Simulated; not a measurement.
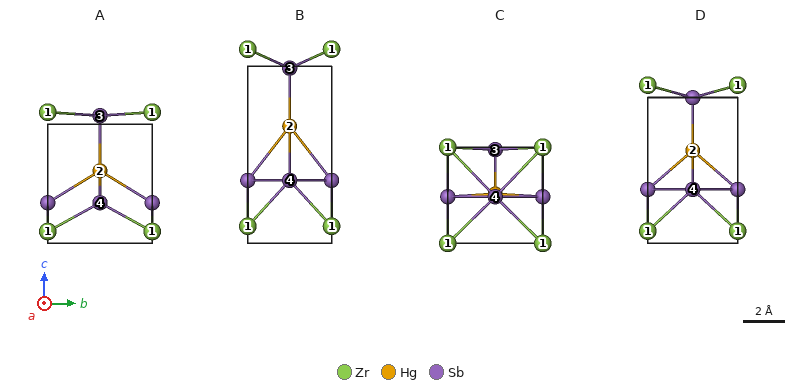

4 geometries from one relaxation of crystalline ZrHgSb3 (built on the tetragonal perovskite type) (coarse preliminary run), in shuffled order. Style: ball-and-stick. Shown: the cell of the calculation, along the a axis.

Case: tetragonal perovskite type (P4mm, No. 99).

The calculation used DFT PBE, scalar-relativistic, plane waves, PAW. Set-up: plane-wave cutoff 420 eV; k-point mesh 4 × 4 × 4; occupations gaussian; smearing width 0.1 eV; no spin polarisation; cell and atoms relaxed; force threshold 0.04 eV/Å; at most 70 steps.

### Put them in the order of the run, from the start to the converged end.

C, A, D, B. They are steps 0, 6, 17, 31, at +2401 meV per atom, +518 meV per atom, +143 meV per atom relative to the last. The Hg atom moves most relative to the cell: 1.30 Å along +c. By element the largest moves are Hg 1.30 Å, Sb 1.14 Å, Zr 0.85 Å. The drawn cell changes as follows: a = b 4.733 → 4.173 Å (−11.8 %), c 4.792 → 8.821 Å (+84.1 %); the volume changes by +43.1 %. Among the contacts that change: Sb–Zr 3.419 → 6.861 Å, Hg–Sb 2.588 → 5.930 Å, Hg–Sb 2.371 → 3.412 Å, Hg–Sb 2.205 → 2.891 Å. Bonds break, among them: Hg–Sb (2.59 → 5.93 Å). Bond angles that change, for instance: Zr–Sb–Zr 175.9° → 144.5°, Zr–Sb–Hg 92.1° → 107.8°, Zr–Sb–Zr 91.0° → 84.8°. The space group stays P4mm (No. 99). Over 26 accepted moves (31 points after the start) the energy falls by 2401 meV per atom. The largest force component goes from 9.4 to 0.021 eV/Å. Pressure: 54.81 GPa at the start and 0.11 GPa at the end. The line search rejected the trial step at point 7 of the run. At 4 points the geometry stayed and the basis and grid were re-selected for the new cell (energy shift of 46.0 meV per atom at most each time).

Run time: the PBE cell relaxation behind this (5 atoms in its input) took 6.9 min (wall time) on one thread of Arm Neoverse V2, with a peak memory of 0.44 GiB. Launch command: `dft run input.yaml --threads 1 --pin off --max-ram 2560MiB --backend cpu --events-out ev --progress --plain --runs-dir out`. The host was shared with other jobs. The program was a development build.
